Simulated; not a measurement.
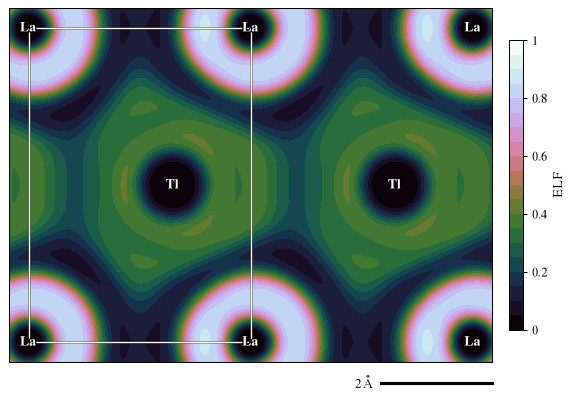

*LaTl. Electron localisation function on the (110) plane of the conventional cell.*

Space group P4mm; a generated structure, not necessarily the stable one; built by placing these elements on a known structure type; changed on purpose from its base cell (mode 4 frozen in at -0.347 Å, equal normal strain along x, y and z +0.0167); not relaxed (largest force 1.3 eV/Å).

Computed with DFT PBEsol, scalar-relativistic, plane waves, PAW.

Core electrons are frozen (PAW), and the valence fields are smoothed inside the atomic spheres.

```
La Tl
1.0
     0.00000    3.98549    0.00000
     0.00000    0.00000    3.98549
     3.98549    0.00000    0.00000
La Tl
1 1
Direct
  0.00000 0.00000 0.91148
  0.50000 0.50000 0.56016
```

### Read the bonding off the picture.

The section cuts through La and Tl sites. La–Tl (3.15 Å): the ELF is about 0.20 at the midpoint (no localised pair shows between them). The features right at La lie inside the PAW spheres, where the map follows smoothed inner orbitals and isn't to be read closely.

Time and hardware: the PBEsol single point behind this (2 atoms in its input) took 14 s (wall time) on 2 threads of Arm Neoverse V1, with a peak memory of 0.51 GiB. Launch command: `dft run input.yaml --threads 2 --pin off --max-ram 5120MiB --backend cpu --events-out ev --progress --plain --runs-dir out`. The host was shared, and the program was a development build.
